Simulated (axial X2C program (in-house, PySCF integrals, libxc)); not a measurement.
**BhB: relativistic diatomic calculation**

System: BhB, single determinant with Ω = 2.
Method: PBE0, two-component X2C with atomic mean-field Coulomb and Gaunt terms, Bh dyall-cv3z, B dyall-v3z (cores contracted) (axial X2C program (in-house, PySCF integrals, libxc)).

**The input**
```
{"zs": [107, 5], "q": 0, "bas": ["dyall-cv3z", "dyall-v3z"], "levels": ["PBE0", "HF", "B3LYP", "PBE50", "r2SCAN"], "cc": true, "r0": 2.26, "thr": -2.0, "nmax": 140}
```

The line is the task of a batch: nuclear charges, charge, bases, the levels to run, a first guess of the distance and further settings. This report covers PBE0 with spin-orbit coupling. The log is that of the reference distance 1.91 Å.

The run was one of a batch that the task file lists, launched with:
```bash
python <driver script> task.json out
```

**The program's output**
```
two-component X2C + atomic mean field  PBE0
basis functions 263  fitting functions 1206  grid points 5079
iter        total energy     max residual
   1     -41734.747746810     1.55e+01
   2     -41736.042965814     1.96e-02
   3     -41736.016518525     5.66e-02
   4     -41736.047262023     1.39e-02
   5     -41736.050352691     4.70e-03
   6     -41736.050603417     5.58e-04
   7     -41736.050608323     1.27e-04
   8     -41736.050608770     8.39e-05
   9     -41736.050609021     5.79e-05
  10     -41736.050609352     2.49e-05
  11     -41736.050609448     5.99e-06
  12     -41736.050609453     1.61e-06
  13     -41736.050609454     5.75e-07
converged
one-electron -56497.97210738  Coulomb 15326.02516943  exact exchange -161.56854717  xc functional -498.00813665  nuclear repulsion 148.22503028  atomic mean-field constant -52.75201797
```

**The points of the curve**

```tsv
R (Å)	E (hartree)	dipole (D; origin at the first atom, positive when the second is positive)	highest filled (eV)	lowest empty (eV)
1.662	−41736.009730	−2.12	−6.42	−3.27
1.738	−41736.034193	−2.12	−6.33	−3.26
1.795	−41736.044403	−2.08	−6.26	−3.26
1.853	−41736.049441	−2.02	−6.21	−3.27
1.910	−41736.050609	−1.95	−6.16	−3.28
1.977	−41736.048460	−1.86	−6.08	−3.34
2.044	−41736.043736	−1.78	−6.00	−3.38
2.130	−41736.035372	−1.70	−5.90	−3.41
2.235	−41736.023286	−1.64	−5.76	−3.41
2.388	−41736.004498	−1.53	−5.55	−3.34
2.598	−41735.979817	−1.34	−5.28	−3.23
2.865	−41735.953674	−1.19	−5.01	−3.08
```

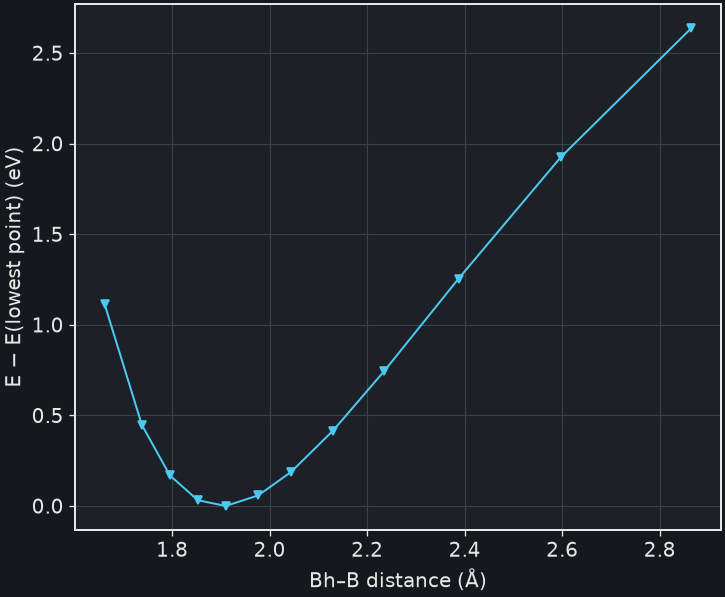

Fig. 1: Energy at 12 bond lengths, for one set of occupations held fixed; the line joins the points. A polynomial of degree 6 through 9 points gives rₑ = 1.902 Å, ωₑ = 791.6 cm⁻¹, ωₑxₑ = 6.2 cm⁻¹ and Bₑ = 0.4405 cm⁻¹. The minimum lies 2.90 eV below Bh + B, each computed as one determinant at the same level.

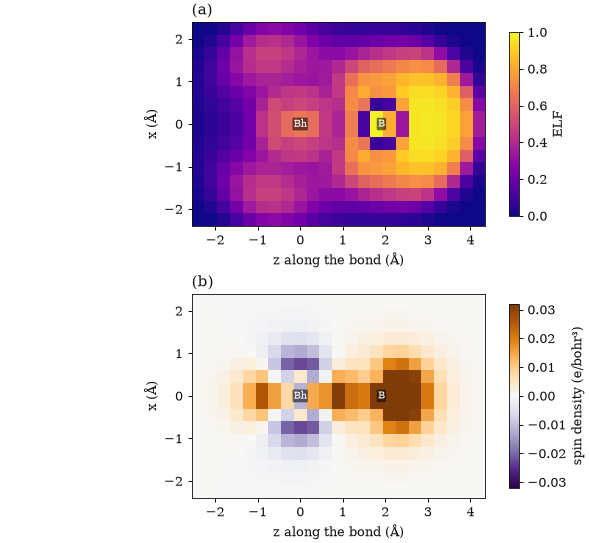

Fig. 2: (a) electron localisation function; (b) spin density, in a plane that holds the axis, at 1.91 Å, on points 0.3 Å apart (one half computed, the other mirrored); the structure near the nuclei is finer than these points.

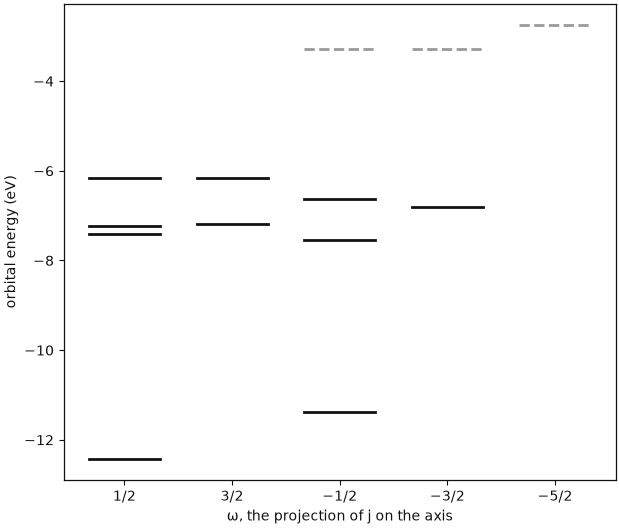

Fig. 3: Orbital energies near the frontier at 1.91 Å, filled (solid) and empty (dashed). The highest filled spinor (1/2; 62 % Bh d, 17 % B p) lies at −6.16 eV, the lowest empty one (−1/2; 35 % Bh p, 24 % B p) at −3.28 eV.

**Key numbers**

```
                 quantity                                                                  value
                  outcome                                                              converged
           bond length rₑ                                                                1.902 Å
                       ωₑ                                                             791.6 cm⁻¹
    energy at the minimum                                                   −41736.05064 hartree
depth below the fragments                                                                2.90 eV
                 hardware  2 threads of Arm Neoverse V2, 24 GiB of memory available, shared host
                wall time                                                   20 s (CPU time 40 s)
```
